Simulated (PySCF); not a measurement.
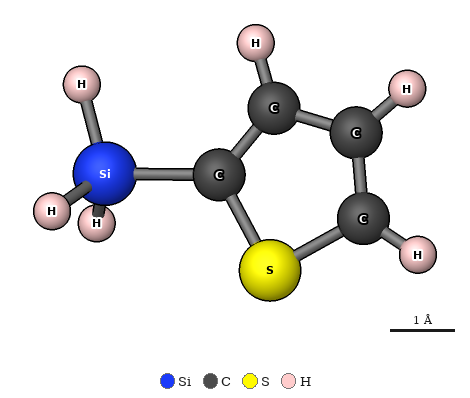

**Figure 1.** The structure as given in the input (ball-and-stick view, seen at a tilt). Bond lengths as drawn: C–C 1.36 to 1.41 Å, C–H 1.07 to 1.08 Å, C–S 1.72 to 1.74 Å, C–Si 1.87 Å and H–Si 1.46 Å.

C$_{4}$H$_{6}$SSi: NMR shielding calculation

The run: NMR shielding calculation of C$_{4}$H$_{6}$SSi, SMILES [SiH3]c1cccs1. Method and program: common gauge origin SCAN/6-311+G(2d,p) NMR shielding, non-relativistic, gas phase (PySCF 2.14.0).

Some settings of this run were made unusual or wrong on purpose. The geometry comes from this level: GFN2-xTB.

### Log
```
final grid: 100736 points
cycle   1  E = -843.6852645097  dE =  6.917e-01  |g| = 5.102e-01  |ddm| = 3.733e+00
cycle   2  E = -843.5204558869  dE =  1.648e-01  |g| = 8.851e-01  |ddm| = 1.805e+00
cycle   3  E = -843.7389983504  dE = -2.185e-01  |g| = 1.663e-01  |ddm| = 1.574e+00
cycle   4  E = -843.7462037963  dE = -7.205e-03  |g| = 8.027e-02  |ddm| = 3.328e-01
cycle   5  E = -843.7479818660  dE = -1.778e-03  |g| = 1.924e-02  |ddm| = 9.764e-02
cycle   6  E = -843.7480567359  dE = -7.487e-05  |g| = 9.042e-03  |ddm| = 3.394e-02
cycle   7  E = -843.7480744144  dE = -1.768e-05  |g| = 3.877e-03  |ddm| = 1.408e-02
cycle   8  E = -843.7480780915  dE = -3.677e-06  |g| = 1.583e-03  |ddm| = 5.472e-03
cycle   9  E = -843.7480787915  dE = -7.001e-07  |g| = 1.623e-04  |ddm| = 1.887e-03
cycle  10  E = -843.7480787974  dE = -5.838e-09  |g| = 5.745e-05  |ddm| = 4.100e-04
cycle  11  E = -843.7480787981  dE = -6.992e-10  |g| = 2.672e-05  |ddm| = 1.072e-04
converged SCF energy = -843.7480787981

GIAO shielding tensors (ppm)
atom      isotropic    diamagn.    paramagn.     s11        s22        s33       span
  0 Si     457.184     937.963    -480.778    436.298    445.408    489.847     53.549
  1 C      151.655     521.060    -369.404     49.188    130.034    275.744    226.556
  2 C      105.440     440.560    -335.120     22.562     86.191    207.568    185.006
  3 C       95.076     368.864    -273.788     32.189     64.573    188.465    156.276
  4 C       80.139     345.403    -265.264     28.066     40.844    171.506    143.439
  5 S      291.680    1137.865    -846.185    165.508    298.880    410.652    245.145
  6 H       11.520      -2.632      14.152    -28.732     -3.704     66.996     95.728
  7 H       11.604      -2.417      14.021    -28.658     -3.592     67.062     95.720
  8 H       20.164      18.714       1.450    -18.739     12.650     66.581     85.320
  9 H       39.202      65.102     -25.901     24.380     42.812     50.414     26.034
 10 H       17.125     -39.159      56.284      1.629     11.551     38.195     36.566
 11 H        4.563     -81.107      85.670    -19.855     -6.629     40.173     60.027
```

The run was set up as follows.

### The input
```
{"job": {"kind": "nmr", "xc": "SCAN", "basis": "6-311+G(2d,p)", "pop": true, "gauge": [0, 0, 0], "scf": {"max_cycle": 98}}, "charge": 0, "multiplicity": 1}
Si     2.228196    -0.006321    -0.254954
C      0.357148    -0.054668    -0.159630
C     -0.467893     0.361673     0.844168
C     -1.839706     0.172081     0.574530
C     -2.052270    -0.390594    -0.642258
S     -0.580587    -0.696588    -1.473087
H      2.628183     0.809859    -1.403252
H      2.733490    -1.371811    -0.411682
H      2.704273     0.584724     0.995762
H     -0.097547     0.794482     1.756946
H     -2.628198     0.443323     1.253950
H     -2.983890    -0.646846    -1.106520
```

The first line tells a small driver script what to run in PySCF; the rest is the geometry in Å.

Launch command:
```bash
OMP_NUM_THREADS=1 python <driver script> task.json out
```

### What the run reported

```tsv
quantity	value
outcome	converged
total energy	−843.748079 hartree
HOMO	−6.13 eV
LUMO	−1.51 eV
dipole moment	0.86 D
isotropic shielding, Si	457.2 ppm
isotropic shielding, C	80.1 to 151.7 ppm
isotropic shielding, S	291.7 ppm
isotropic shielding, H	4.6 to 39.2 ppm
hardware	1 CPU thread, shared host
wall time	38 s
peak memory	0.64 GiB
```

### Diagnosis

Some settings of this run were drawn to be unusual or wrong; see gauge = [0, 0, 0]. It converged; results that depend on the unusual settings are not reference values.

Hardware: one thread of Arm Neoverse V1. The machine was shared with other jobs.
